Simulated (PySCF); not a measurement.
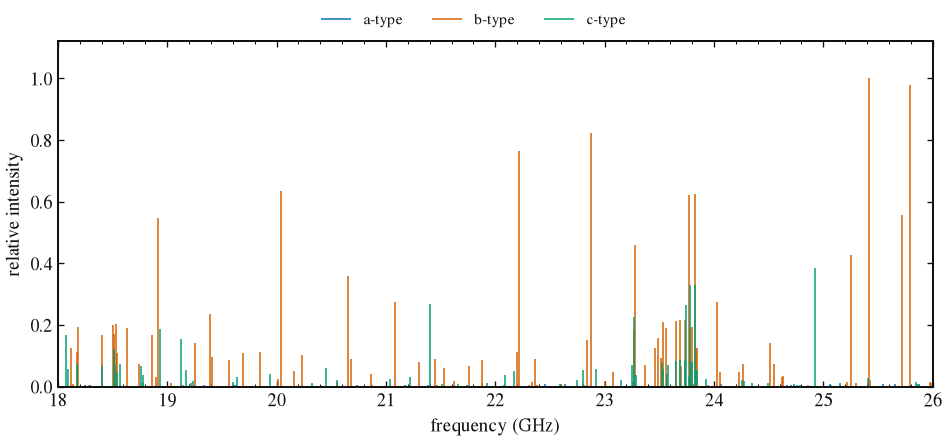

CH₈B₂SSi, SMILES BCBS[SiH3]. Simulated rotational absorption lines between 18 and 26 GHz at 5 K: rigid rotor with the equilibrium constants and dipole of one optimised conformer (PBE0-D3(BJ)/def2-SVP, PySCF 2.14.0), commonest isotopes; no centrifugal distortion, hyperfine structure, internal rotation or nuclear-spin weights; lines within 1 MHz of each other are summed. Lines of different type are drawn apart.

**What are the rotational constants, and what kind of rotor is it?**

Rotational constants A, B, C = 4.409, 1.967, 1.529 GHz; Ray's κ = −0.70, an asymmetric top on the prolate side.

**Which dipole components drive the lines?**

|μa|, |μb|, |μc| = 0.11, 1.24, 0.88 D; b-type lines carry 76 % of the intensity in this range.

Note: coarse grid, loose stop and no frequency check, small forces are noise and the end may be a saddle.

Run time: the PBE0-D3(BJ)/def2-SVP geometry optimisation behind this (13 atoms in its input) took 40 s (wall time) on one thread of Arm Neoverse V2, with a peak memory of 0.52 GiB. The host was shared with other jobs.
